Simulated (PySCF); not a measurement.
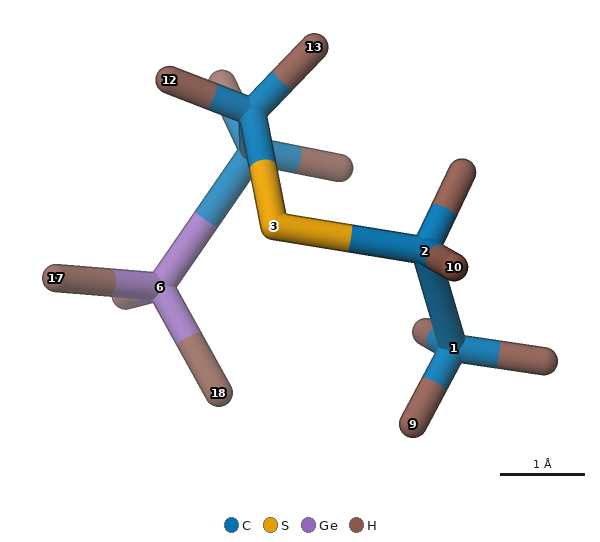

Fig. 1: The structure (stick view, seen at a tilt; atoms are numbered from 1 in the order of the input). Sticks mark near contacts. Bond lengths as drawn: C–C 1.52 Å, C–Ge 1.98 Å, C–H 1.09 Å, C–S 1.82 to 1.83 Å and Ge–H 1.49 to 1.50 Å.

Run report: C4H12GeS, NMR shielding calculation

- system: C4H12GeS, SMILES CCSC[CH2][GeH3]
- method: GIAO PBE0/pcSseg-1 NMR shielding, non-relativistic, gas phase (PySCF 2.14.0)

The geometry comes from this level: GFN2-xTB. Figures and captions count atoms from 1; the log counts them from 0 in places.

Input
```
{"job": {"xc": "PBE0", "basis": "pcSseg-1", "kind": "nmr", "pop": false}, "charge": 0, "multiplicity": 1}
C     -2.024458     0.646874    -0.676870
C     -1.828062     0.175503     0.751251
S     -0.219857     0.676902     1.467345
C      0.773806    -0.831728     1.256749
C      1.227666    -1.031593    -0.175047
Ge     1.967809     0.648758    -0.919776
H     -1.289179     0.201048    -1.343782
H     -3.018609     0.369548    -1.023560
H     -1.926804     1.728668    -0.730305
H     -2.581275     0.618548     1.403119
H     -1.886092    -0.909511     0.831101
H      1.632518    -0.670524     1.909376
H      0.195639    -1.675047     1.639573
H      1.987481    -1.816448    -0.203417
H      0.396195    -1.379493    -0.791032
H      2.877864     0.312167    -2.063546
H      2.774334     1.363994     0.108880
H      0.932265     1.578651    -1.451717
```

The first line tells a small driver script what to run in PySCF; the rest is the geometry in Å.

Launched with:
```bash
OMP_NUM_THREADS=1 python <driver script> task.json out
```

Log
```
coarse grid: 64120 points
cycle   1  E = -2633.9037745173  dE = -3.218e-01  |g| = 8.821e-01  |ddm| = 3.754e+00
cycle   2  E = -2633.8900119764  dE =  1.376e-02  |g| = 8.678e-01  |ddm| = 9.148e-01
cycle   3  E = -2633.9671443539  dE = -7.713e-02  |g| = 8.969e-02  |ddm| = 5.352e-01
cycle   4  E = -2633.9683294778  dE = -1.185e-03  |g| = 3.640e-02  |ddm| = 1.188e-01
cycle   5  E = -2633.9686784227  dE = -3.489e-04  |g| = 5.182e-03  |ddm| = 4.398e-02
cycle   6  E = -2633.9686839709  dE = -5.548e-06  |g| = 1.511e-03  |ddm| = 6.392e-03
final grid: 134080 points
cycle   7  E = -2633.9686682407  dE =  2.427e-07  |g| = 1.853e-03  |ddm| = 3.922e-03
cycle   8  E = -2633.9686674726  dE =  7.680e-07  |g| = 2.533e-03  |ddm| = 4.328e-03
cycle   9  E = -2633.9686691226  dE = -1.650e-06  |g| = 1.911e-04  |ddm| = 2.471e-03
cycle  10  E = -2633.9686691323  dE = -9.724e-09  |g| = 2.577e-05  |ddm| = 2.413e-04
cycle  11  E = -2633.9686691325  dE = -1.296e-10  |g| = 2.978e-06  |ddm| = 2.339e-05
```

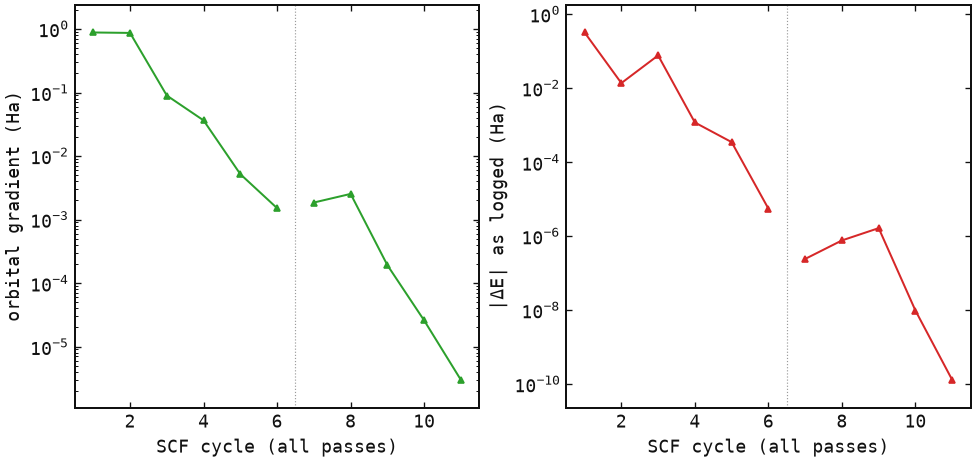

Fig. 2: Convergence of the self-consistent field: orbital gradient and size of the energy change against the SCF cycle. The dotted line marks the change from a coarse to the final integration grid. The first 6 cycles use a coarse grid, the final grid takes over at cycle 7, and the field converges after 11 cycles in all.

```
converged SCF energy = -2633.9686691325

GIAO shielding tensors (ppm)
atom      isotropic    diamagn.    paramagn.     s11        s22        s33       span
  0 C      164.576     247.953     -83.377    150.540    160.969    182.219     31.678
  1 C      149.339     250.607    -101.268    128.139    145.844    174.035     45.896
  2 S      486.984    1058.004    -571.020    391.977    432.530    636.446    244.468
  3 C      144.118     250.072    -105.954    130.773    142.375    159.204     28.431
  4 C      168.548     250.415     -81.867    141.288    173.866    190.489     49.200
  5 Ge    1573.675    2754.969   -1181.294   1491.805   1560.425   1668.795    176.990
  6 H       30.221      31.498      -1.278     25.262     31.418     33.982      8.720
  7 H       30.321      28.500       1.821     25.286     27.165     38.513     13.227
  8 H       30.227      30.037       0.190     26.818     28.318     35.546      8.728
  9 H       28.745      30.141      -1.395     22.103     27.970     36.161     14.058
 10 H       29.630      31.842      -2.212     25.287     28.764     34.838      9.551
 11 H       29.133      31.167      -2.034     23.590     27.738     36.069     12.479
 12 H       28.802      30.958      -2.157     22.774     27.973     35.658     12.885
 13 H       30.177      30.078       0.099     23.697     28.023     38.811     15.113
 14 H       30.115      32.062      -1.947     26.573     29.060     34.711      8.137
 15 H       28.295      28.888      -0.594     21.674     22.227     40.983     19.308
 16 H       28.363      29.686      -1.322     21.506     23.926     39.658     18.153
 17 H       27.635      29.318      -1.683     19.976     24.991     37.937     17.961
```

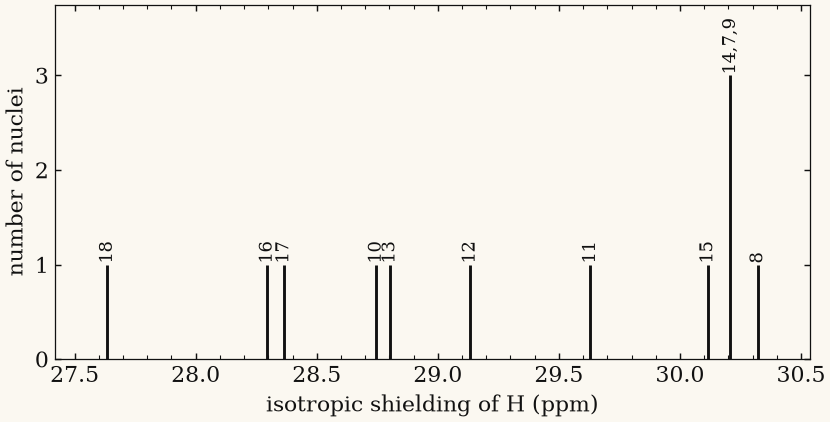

Fig. 3: Isotropic shieldings of the hydrogen nuclei in this fixed geometry, labelled by atom number; shielding grows to the right, so chemical shift grows to the left. The least shielded is H18 (27.6 ppm), the most shielded H8 (30.3 ppm).

Results in brief

| quantity | value |
| --- | --- |
| outcome | converged |
| total energy | −2633.968669 hartree |
| HOMO | −6.44 eV |
| LUMO | 0.91 eV |
| dipole moment | 2.05 D |
| isotropic shielding, C | 144.1 to 168.5 ppm |
| isotropic shielding, S | 487.0 ppm |
| isotropic shielding, Ge | 1573.7 ppm |
| isotropic shielding, H | 27.6 to 30.3 ppm |
| hardware | 1 CPU thread, shared host |
| wall time | 28 s |
| peak memory | 0.84 GiB |

Remarks

Spin–orbit coupling is left out, which matters for the heavy atoms.

Hardware used: one thread of Arm Neoverse V1. The machine was shared with other jobs.
